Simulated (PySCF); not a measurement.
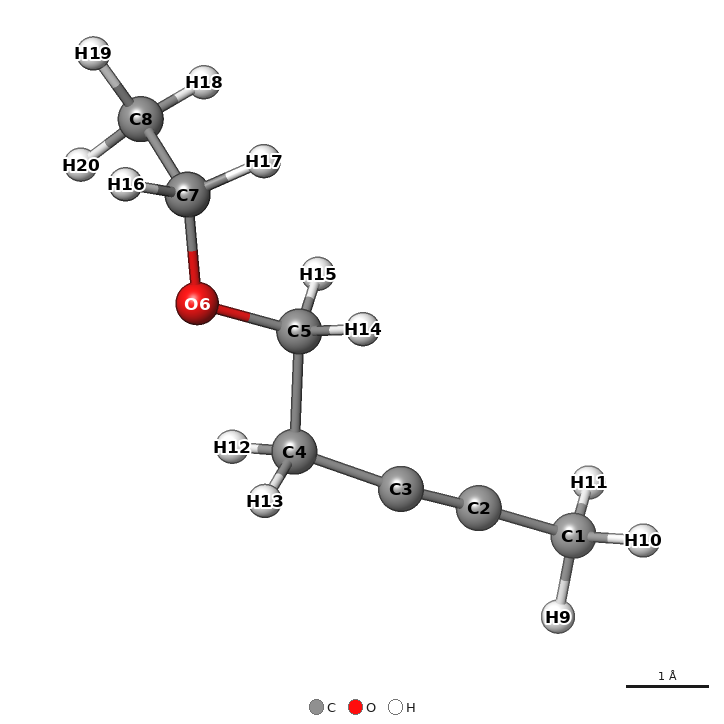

Numbered structure. Geometry: a frame of a GFN2-xTB molecular-dynamics simulation, not a minimum.

What is the geometry at C7?

C7 has 4 neighbours (O6 at 1.40, C8 at 1.57, H16 at 1.09, H17 at 1.08 Å); the arrangement is tetrahedral.

Describe the coordination of atom 4.

C4 has 4 neighbours (C3 at 1.45, C5 at 1.57, H12 at 1.09, H13 at 1.09 Å); the arrangement is tetrahedral.

Describe the coordination of atom 5.

C5 has 4 neighbours (C4 at 1.57, O6 at 1.40, H14 at 1.15, H15 at 1.05 Å); the arrangement is tetrahedral.

How are the neighbours of atom 2 arranged?

C2 has 2 neighbours (C1 at 1.40, C3 at 1.19 Å); the arrangement is linear.

What is the dihedral angle C3–C4–C5–O6?

174° in size, that is anti.

Time and hardware: the PBE0/pcSseg-1 NMR shielding run behind this (20 atoms in its input) took 73 s (wall time) on one thread (processor not recorded).
